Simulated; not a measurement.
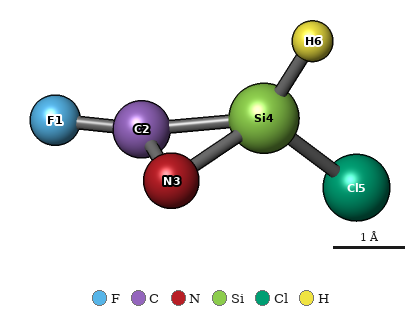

*The input geometry (ball-and-stick view, seen at a tilt; atoms are numbered from 1 in the order of the input).*

Bond lengths as drawn: Cl–Si 2.02 Å, C–F 1.31 Å, C–N 1.27 Å, C–Si 1.76 Å, H–Si 1.47 Å and N–Si 1.77 Å.

Run report: CHClFNSi, single-point calculation

The run: single-point calculation of CHClFNSi, SMILES FC1=N[SiH]1Cl. Method and program: PBE-QIDH/6-31G*, RKS.

The geometry comes from this level: PBE0-D4/def2-TZVP.

## Input
```yaml
crystal:
  periodic: [false, false, false]
  atoms:
    - {symbol: F, position_ang: [0.158300, -2.281300, -0.638700]}
    - {symbol: C, position_ang: [0.216600, -1.043700, -0.212100]}
    - {symbol: N, position_ang: [1.240300, -0.391700, 0.161000]}
    - {symbol: Si, position_ang: [-0.233900, 0.593200, 0.234800]}
    - {symbol: Cl, position_ang: [-0.525700, 2.070200, -1.116500]}
    - {symbol: H, position_ang: [-0.813600, 0.989400, 1.525400]}
basis:
  gaussian:
    orbitals: 6-31G_st_-spherical.json
hamiltonian:
  xc: {name: PBE-QIDH}
correlation:
  frozen_orbitals: {C: 1, Cl: 5, F: 1, H: 0, "N": 1, Si: 5}
accuracy: high
output:
  orbitals: {seedname: orbitals}
```

Machine: 1 thread of Arm Neoverse V1, 24 GiB of memory available, shared host.

Launched with:
```bash
dft run input.yaml --threads 1 --pin off --max-ram 3480MiB --events-out events.jsonl --progress --plain --runs-dir runs
```

## Log
```
Functional definition: PBE-QIDH
  name "PBE-QIDH"
  parameter a = 3^(-1/3)
  parameter c = 1/3
  exchange = (1 - a)*pbe_x + a*exact_x
  correlation = (1 - c)*pbe_c + c*(mp2_os + mp2_ss)
1730 factors; integrals over basis functions are off by at most 8.7e-9 eV
mean field evaluation 1: about -25628.2540 eV, gradient 3.7e1 eV
mean field evaluation 2: about -25628.3747 eV, gradient 3.7e1 eV
mean field evaluation 4: about -25631.4381 eV, gradient 3.7e0 eV
mean field evaluation 8: about -25631.4836 eV, gradient 3.5e-1 eV
mean field evaluation 16: about -25631.4843 eV, gradient 3.4e-4 eV
mean field -25631.48430461 eV, -941.9396745502 hartree, gradient 6.3e-8 eV, S^2 0.000000; 0 other end points of the search recorded, 0 dependent functions left out
13 core orbitals not correlated: weight in the atoms' cores, before any rotation towards them, 1.000 or more for the frozen orbitals, at most 0.000 for the correlated occupied ones
reference -25631.48430547 eV, -941.9396745818 hartree; 14, 14 occupied and 53, 53 virtual orbitals, 1730 factors
second order -20.30305429 eV of doubles, -0.00000000 eV of singles
Total energy: -25638.25199023 eV, -942.1883824096 hartree
```

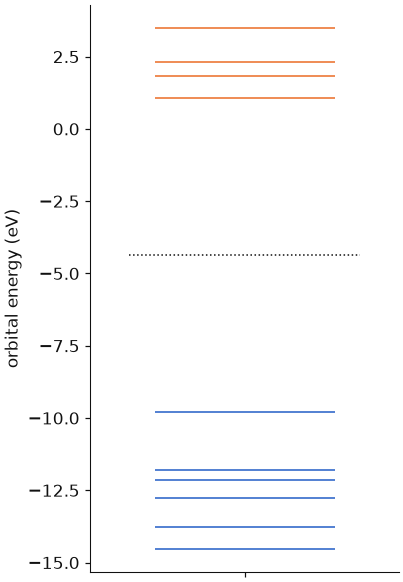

*Orbital energies near the frontier; the dotted line parts filled from empty levels, and levels within 0.02 eV of each other stand side by side.*

Highest filled −9.80 eV, lowest empty 1.08 eV, 10.88 eV apart.

## Key numbers

```tsv
quantity	value
outcome	converged
total energy	−942.188382 hartree
SCF energy	−941.939675 hartree
basis functions	80
SCF solution under orbital rotations	stable
HOMO	−9.80 eV
LUMO	1.08 eV
wall time	10 s
peak memory	0.26 GiB
```
